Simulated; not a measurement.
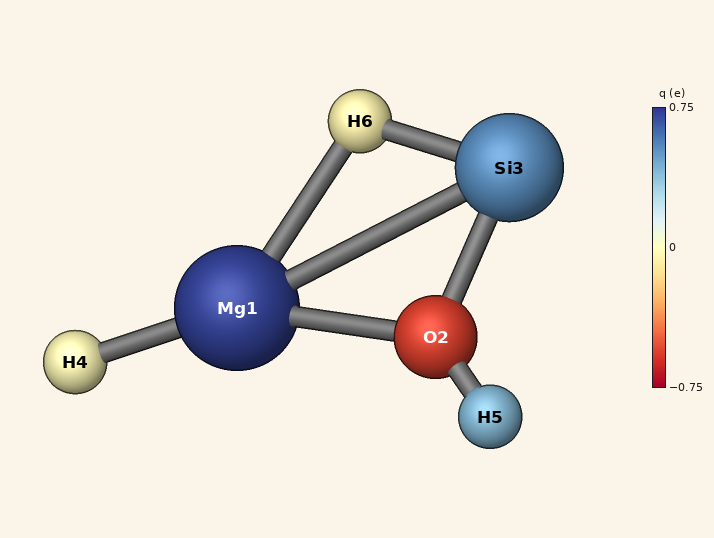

Atoms are coloured by their Mulliken charges. The species has charge +1 and is a spin singlet. The computed structure is the end point of a PBE0-D4/def2-TZVP optimisation. No frequency run is at hand to confirm it as a minimum. Level of theory: RKS PBE0-D4/def2-TZVP.

Give the Mulliken charges atom by atom.

```json
{"atom": "Mg1", "value (e)": "0.71"}
{"atom": "O2", "value (e)": "−0.55"}
{"atom": "Si3", "value (e)": "0.52"}
{"atom": "H4", "value (e)": "−0.03"}
{"atom": "H5", "value (e)": "0.39"}
{"atom": "H6", "value (e)": "−0.05"}
```

Mulliken values depend strongly on the basis set and can even reverse the polarity of a bond.

Run time: a run of the PBE0-D4/def2-TZVP calculation behind this (6 atoms in its input) took 23 s of wall time on 2 threads of Arm Neoverse N1. The host was shared, and the program was a development build.
